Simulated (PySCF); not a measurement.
# BHF2 (SMILES FBF): PBE/def2-TZVPP

What is the vertical singlet–triplet gap of BHF2 at PBE/def2-TZVPP? Input form: a Python script.

The calculation is run with PySCF 2.14.0.

2 further runs of the same task are left out: 2 set aside as unsound or not needed. Runs told in other sessions of the task aren't counted.

### Step 1. The structure to begin with

BHF2: 4 atoms, total charge 0, spin state singlet. SMILES: `FBF`. The coordinates come from a PBE0-D4/def2-TZVP relaxation.

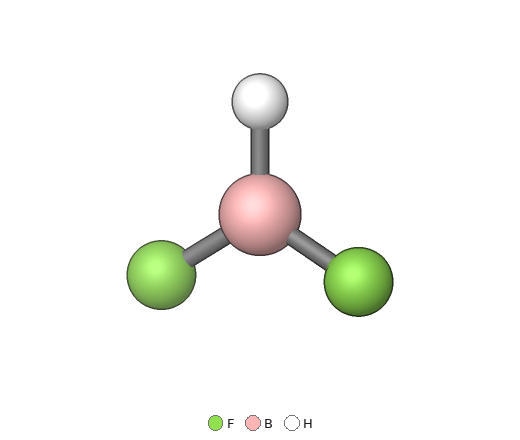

The structure, seen from a chosen angle (fluorine green, boron pink, hydrogen white).

### Step 2. The energy at PBE/def2-TZVPP

run.py reads:

```python
from pyscf import gto, dft

mol = gto.Mole()
mol.atom = 'F 1.154300 0.456900 -0.361900; B -0.001900 -0.031000 0.025200; F -1.095400 0.528700 -0.438900; H -0.057000 -0.954600 0.775600'
mol.max_memory = 1860
mol.verbose = 3
mol.basis = 'def2-tzvpp'
mol.build()

myscf = dft.RKS(mol, xc='pbe')
myscf.conv_tol = 1e-10
myscf.grids.level = 5
myscf.kernel()
if not myscf.converged:
    myscf = myscf.newton().run(myscf.mo_coeff, myscf.mo_occ)

e_final = myscf.e_tot
print('E(%s) = %.9f' % ('PBE', e_final))
```

Run with:

```bash
OMP_NUM_THREADS=1 python run.py
```

Output:

```text
converged SCF energy = -225.114479329518
E(PBE) = -225.114479330
```

Wall time 11 s (1 thread of Arm Neoverse V2, shared host); peak memory 0.54 GiB.

### Step 3. The triplet, same level

mol.xyz reads:

```xyz
4
BF2H
F      1.154300     0.456900    -0.361900
B     -0.001900    -0.031000     0.025200
F     -1.095400     0.528700    -0.438900
H     -0.057000    -0.954600     0.775600
```

run.py reads:

```python
from pyscf import gto, dft

mol = gto.M(
    atom='mol.xyz',
    spin=2,
    verbose=4,
    basis='def2-tzvpp',
    max_memory=1860,
)

mf = dft.UKS(mol, xc='pbe')
mf.conv_tol = 1e-10
mf.grids.level = 5
mf.kernel()
if not mf.converged:
    mf = mf.newton().run(mf.mo_coeff, mf.mo_occ)

energy = mf.e_tot
print('E = %.10f Eh' % energy)
```

Run with:

```bash
OMP_NUM_THREADS=1 python run.py
```

Output:

```text
PySCF version 2.14.0

[INPUT] num. atoms = 4
[INPUT] num. electrons = 24
[INPUT] charge = 0
[INPUT] spin (= nelec alpha-beta = 2S) = 2
[INPUT] symmetry False subgroup None
[INPUT] Mole.unit = angstrom
[INPUT] Symbol           X                Y                Z      unit          X                Y                Z       unit  Magmom
[INPUT]  1 F      1.154300000000   0.456900000000  -0.361900000000 AA    2.181310865585   0.863415866314  -0.683891884480 Bohr   0.0
[INPUT]  2 B     -0.001900000000  -0.031000000000   0.025200000000 AA   -0.003590479637  -0.058581509862   0.047621098339 Bohr   0.0
[INPUT]  3 F     -1.095400000000   0.528700000000  -0.438900000000 AA   -2.070005996849   0.999098202058  -0.829400796072 Bohr   0.0
[INPUT]  4 H     -0.057000000000  -0.954600000000   0.775600000000 AA   -0.107714389100  -1.803932558510   1.465671582213 Bohr   0.0

nuclear repulsion = 61.8885547887802
number of shells = 39
number of NR pGTOs = 154
number of NR cGTOs = 107
basis = def2-tzvpp
ecp = {}

[... 37 lines left out ...]
[... the frontier-level lines of each cycle are left out ...]
[... 5 lines left out ...]
[... 5 lines left out ...]
[... 5 lines left out ...]
[... 5 lines left out ...]
[... 5 lines left out ...]
[... 5 lines left out ...]
[... 5 lines left out ...]

cycle= 8 E= -224.845923715038  delta_E= -1.16e-05  |g|= 0.000993  |ddm|= 0.00425


cycle= 9 E= -224.84592418543  delta_E= -4.7e-07  |g|= 0.000232  |ddm|= 0.000594


cycle= 10 E= -224.845924208654  delta_E= -2.32e-08  |g|= 6.75e-05  |ddm|= 0.000102


cycle= 11 E= -224.845924211319  delta_E= -2.66e-09  |g|= 2.38e-06  |ddm|= 4.93e-05


cycle= 12 E= -224.845924211322  delta_E= -3.13e-12  |g|= 7.73e-07  |ddm|= 2.61e-06


Extra cycle  E= -224.845924211319  delta_E= 3.3e-12  |g|= 2.17e-06  |ddm|= 1.91e-06
converged SCF energy = -224.845924211319  <S^2> = 2.0022365  2S+1 = 3.0014906
E = -224.8459242113 Eh
```

Wall time 21 s (1 thread of Arm Neoverse V2, shared host); peak memory 0.55 GiB.

### Step 4. Outcome

At PBE/def2-TZVPP:

| quantity | value |
| --- | --- |
| singlet: total energy | -225.11448 Eh |
| singlet: dipole moment | 0.76 D |
| singlet: HOMO energy | -9.10 eV |
| singlet: LUMO energy | -1.37 eV |
| singlet: HOMO–LUMO gap | 7.74 eV |
| triplet: total energy | -224.84592 Eh |
| triplet: dipole moment | 1.29 D |
| triplet: HOMO energy (highest over α and β) | -2.33 eV |
| triplet: ⟨S²⟩ | 2.002 |
| vertical energy of the triplet above the singlet | 7.308 eV |

**Reading.** At this shape the triplet lies 7.31 eV (705 kJ/mol) above the singlet. Mulliken charges (singlet) run from -0.19 on F1 to +0.40 on B2; they depend strongly on the basis.
